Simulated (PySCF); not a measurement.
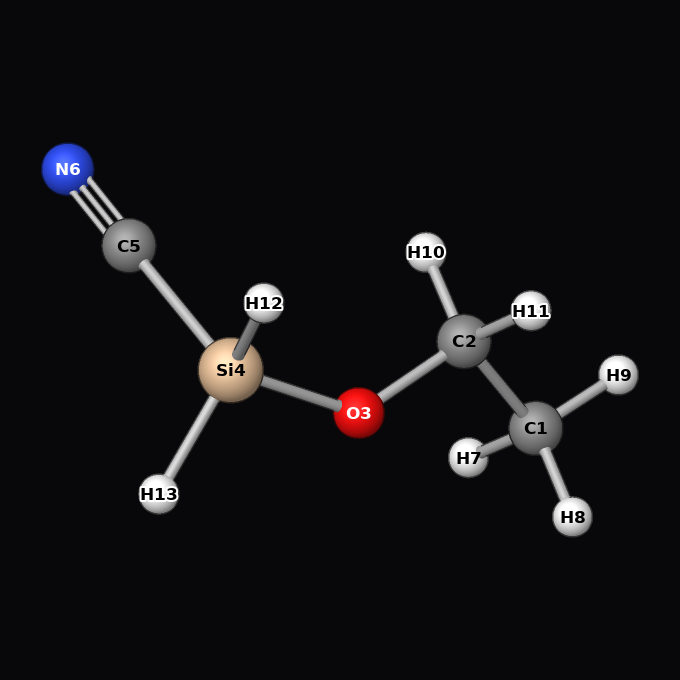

The questions are on isotropic NMR shieldings of the H atoms. Geometry: an image of a reaction path computed with GFN2-xTB, not a minimum. Properties computed with GIAO PBE0/pcSseg-1 NMR shielding, non-relativistic, gas phase (PySCF 2.14.0).

List the isotropic NMR shieldings of the H atoms.

```
atom  σ (ppm)
  H7    30.13
  H8    30.13
  H9    30.66
 H10    27.65
 H11    27.70
 H12    26.70
 H13    26.79
```

The PBE0/pcSseg-1 NMR shielding run behind this (13 atoms in its input) took 11 s (wall time) on one thread of Arm Neoverse V2, with a peak memory of 0.72 GiB. The host was shared, so the time is rough.
